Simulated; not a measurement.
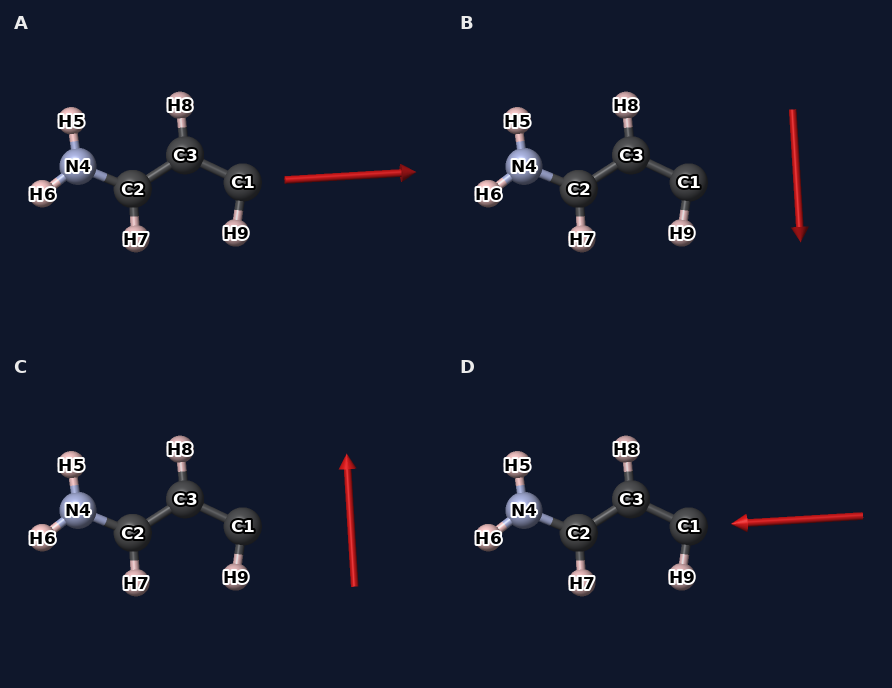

The same molecule four times, each with an arrow. Computed geometry: PBE0-D4/def2-TZVP optimisation. No frequency run is at hand to confirm it as a minimum. Level of theory: RKS PBE0-D4/def2-TZVP.

Question: Which arrow points along the dipole moment, from the negative to the positive end?

Answer: D. The dipole moment is 7.51 D; it points from the side of C1 to the side of H6 (the outermost atoms at the two ends).

A run of the PBE0-D4/def2-TZVP calculation behind this (9 atoms in its input) took 92 s on 2 threads of Intel Xeon Platinum 8259CL. The host was shared, and the program was a development build.
